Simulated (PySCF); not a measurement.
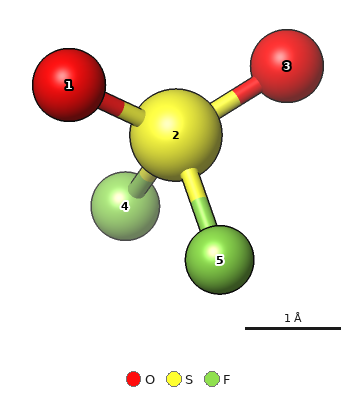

The structure (ball-and-stick view, seen at a tilt; atoms are numbered from 1 in the order of the input).

# NMR shielding calculation, with input and output: SO$_{2}$F$_{2}$

SO$_{2}$F$_{2}$, SMILES O=S(=O)(F)F, computed with GIAO BLYP/pcSseg-2 NMR shielding, non-relativistic, gas phase (PySCF 2.14.0).

The geometry comes from this level: PBE0-D3(BJ)/def2-SVP. Figures and captions count atoms from 1; the log counts them from 0 in places.

What the program printed:
```
coarse grid: 5968 points
cycle   1  E = -748.1291527340  dE =  1.548e+00  |g| = 1.469e+00  |ddm| = 2.204e+00
cycle   2  E = -746.0913436766  dE =  2.038e+00  |g| = 3.696e+00  |ddm| = 2.862e+00
cycle   3  E = -748.4255409830  dE = -2.334e+00  |g| = 5.723e-01  |ddm| = 2.296e+00
cycle   4  E = -748.4650136938  dE = -3.947e-02  |g| = 2.973e-01  |ddm| = 3.761e-01
cycle   5  E = -748.4777788279  dE = -1.277e-02  |g| = 5.266e-02  |ddm| = 1.298e-01
cycle   6  E = -748.4782783768  dE = -4.995e-04  |g| = 1.299e-02  |ddm| = 3.784e-02
cycle   7  E = -748.4783116397  dE = -3.326e-05  |g| = 1.559e-03  |ddm| = 7.959e-03
cycle   8  E = -748.4783113217  dE =  3.180e-07  |g| = 2.009e-03  |ddm| = 1.636e-03
final grid: 57376 points
cycle   9  E = -748.4671391649  dE = -1.974e-05  |g| = 7.856e-03  |ddm| = 1.302e-02
cycle  10  E = -748.4670688059  dE =  7.036e-05  |g| = 2.151e-02  |ddm| = 1.370e-02
cycle  11  E = -748.4671485321  dE = -7.973e-05  |g| = 2.429e-03  |ddm| = 1.071e-02
cycle  12  E = -748.4671494396  dE = -9.075e-07  |g| = 4.409e-04  |ddm| = 1.214e-03
cycle  13  E = -748.4671494654  dE = -2.577e-08  |g| = 1.576e-04  |ddm| = 2.736e-04
cycle  14  E = -748.4671494686  dE = -3.227e-09  |g| = 8.472e-05  |ddm| = 1.087e-04
cycle  15  E = -748.4671494698  dE = -1.209e-09  |g| = 9.939e-06  |ddm| = 5.172e-05
cycle  16  E = -748.4671494699  dE = -1.819e-11  |g| = 2.265e-06  |ddm| = 7.326e-06
```

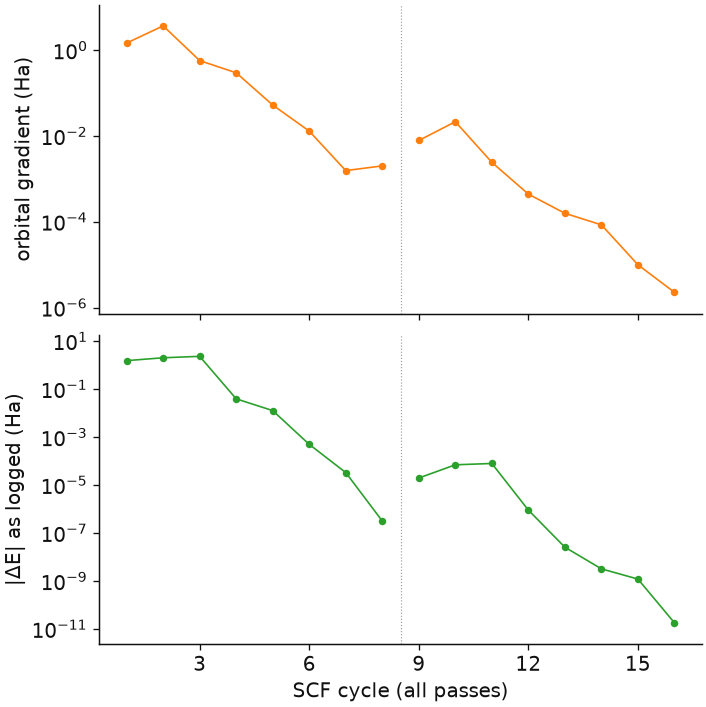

Convergence of the self-consistent field: orbital gradient and size of the energy change against the SCF cycle. The dotted line marks the change from a coarse to the final integration grid. The first 8 cycles use a coarse grid, the final grid takes over at cycle 9, and the field converges after 16 cycles in all.

```
converged SCF energy = -748.4671494699

GIAO shielding tensors (ppm)
atom      isotropic    diamagn.    paramagn.     s11        s22        s33       span
  0 O       76.850     393.151    -316.301     11.340     50.697    168.512    157.172
  1 S      148.319    1046.620    -898.302    -41.196     -3.107    489.259    530.456
  2 O       76.808     393.184    -316.376     11.190     50.581    168.653    157.463
  3 F       87.131     471.328    -384.197    -44.906    -31.787    338.086    382.992
  4 F       86.974     471.334    -384.359    -45.187    -32.052    338.162    383.349
```

The run was set up as follows.

The input:
```
{"job": {"kind": "nmr", "xc": "BLYP", "basis": "pcSseg-2", "pop": false}, "charge": 0, "multiplicity": 1}
O      0.888682    -0.628035    -1.060122
S      0.149425    -0.085218     0.029165
O      0.519555    -0.150889     1.402767
F     -1.338066    -0.587779    -0.101419
F     -0.188644     1.416057    -0.309418
```

The first line tells a small driver script what to run in PySCF; the rest is the geometry in Å.

Run as:
```bash
OMP_NUM_THREADS=1 python <driver script> task.json out
```

Results in brief:

| quantity | value |
| --- | --- |
| outcome | converged |
| total energy | −748.467149 hartree |
| HOMO | −8.93 eV |
| LUMO | −1.89 eV |
| dipole moment | 0.83 D |
| isotropic shielding, O | 76.8 ppm |
| isotropic shielding, S | 148.3 ppm |
| isotropic shielding, F | 87.0 to 87.1 ppm |
| hardware | 1 CPU thread, shared host |
| wall time | 15 s |
| peak memory | 0.75 GiB |

Hardware: one thread of Arm Neoverse V1. The machine was shared with other jobs.
